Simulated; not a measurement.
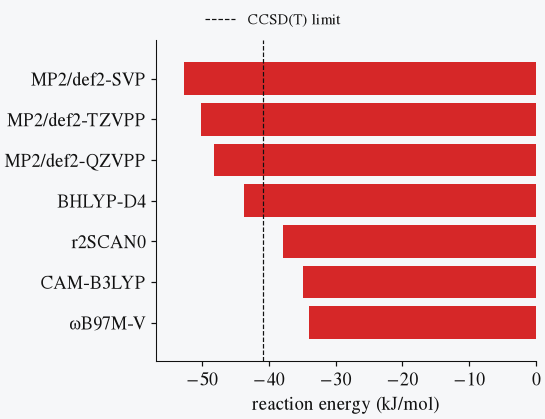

Electronic reaction energy of CH₃F₃Ge (F[C](F)(F)[GeH3]) + C₂H₇N (CCN) → C₂H₉GeN (CC[NH][GeH3]) + CHF₃ (FC(F)F) (SMILES in brackets) at several levels (functionals in def2-TZVPP unless a basis is named), isolated molecules at PBE0-D4 triple-zeta geometries, minima by their frequencies, no zero-point or thermal terms. The line is frozen-core CCSD(T) at the basis limit (MP2 extrapolated from triple and quadruple zeta, plus CCSD(T) less MP2 in a smaller set). No dispersion term is added to r2SCAN0 and CAM-B3LYP. The distance of MP2/def2-SVP, MP2/def2-TZVPP and MP2/def2-QZVPP to the limit includes basis error.

> Which level comes closest to the line (CCSD(T) limit), and which misses most?

Closest BHLYP-D4 (−43.7 kJ/mol), against −40.8 kJ/mol; farthest MP2/def2-SVP (−52.6 kJ/mol).

> Give the values.

```csv
level,kJ/mol,less CCSD(T) limit
MP2/def2-SVP,−52.6,−11.8
MP2/def2-TZVPP,−50.1,−9.2
MP2/def2-QZVPP,−48.2,−7.4
BHLYP-D4,−43.7,−2.8
r2SCAN0,−37.9,3.0
CAM-B3LYP,−34.8,6.0
ωB97M-V,−34.0,6.9
CCSD(T) limit,−40.8,0.0
```

Known limits of this run: no scalar relativity up to krypton; outer-core shells are correlated without core-valence functions, which makes the correlated values less sure; one conformer of each flexible molecule.
